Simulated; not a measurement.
```xyz
10

C    -0.1872    1.0734   -1.1644
B     0.4335   -0.2296   -0.5459
F     1.2705   -0.9804   -1.3099
Si    0.0677   -0.9371    1.3550
H    -0.1000    1.9363   -0.4690
H     0.2339    1.3505   -2.1525
H    -1.2851    0.9174   -1.2868
H     1.3505   -0.9889    2.1498
H    -0.4858   -2.3405    1.3076
H    -0.9101   -0.0738    2.1114
```

Computed with RKS BLYP/cc-pVDZ.

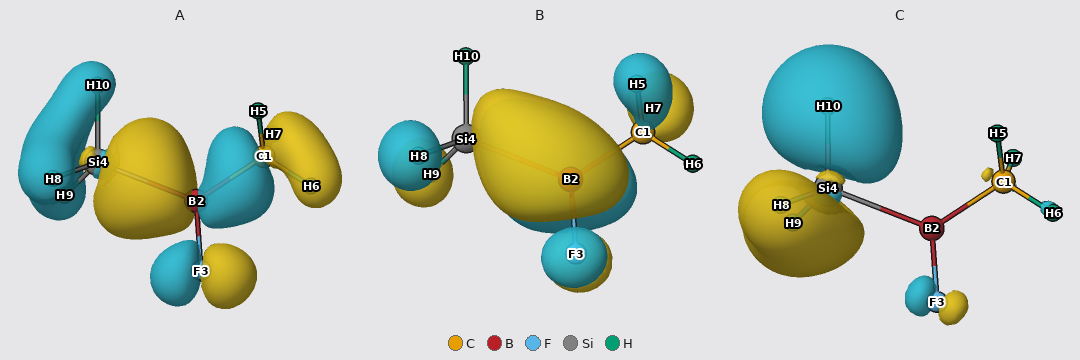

CH₆BFSi. Three frontier orbitals at ±0.1 Å⁻³ᐟ² (yellow and cyan are the two phases), in no order.

> Which picture is the HOMO−1, the HOMO and the LUMO?

C is the HOMO−1 (−8.04 eV). Its weight (Hirshfeld) is mainly on Si4 (about 40 %), H10 (about 35 %), H9 (about 10 %) and H8 (about 10 %). A is the HOMO (−6.46 eV). It lies mainly on Si4 (about 30 %), B2 (about 25 %), F3 (about 15 %) and C1 (about 15 %). B is the LUMO (−1.91 eV). By Hirshfeld shares it lies mainly on B2 (about 50 %), Si4 (about 15 %), F3 (about 10 %) and C1 (about 10 %).

> What is the HOMO–LUMO gap?

4.55 eV between the orbital energies.

The BLYP/cc-pVDZ relaxation behind this (10 atoms in its input) needed 34 s of wall time on one thread of Arm Neoverse N1, with a peak memory of 0.14 GiB. The host was shared, so the time is rough. The program was a development build.
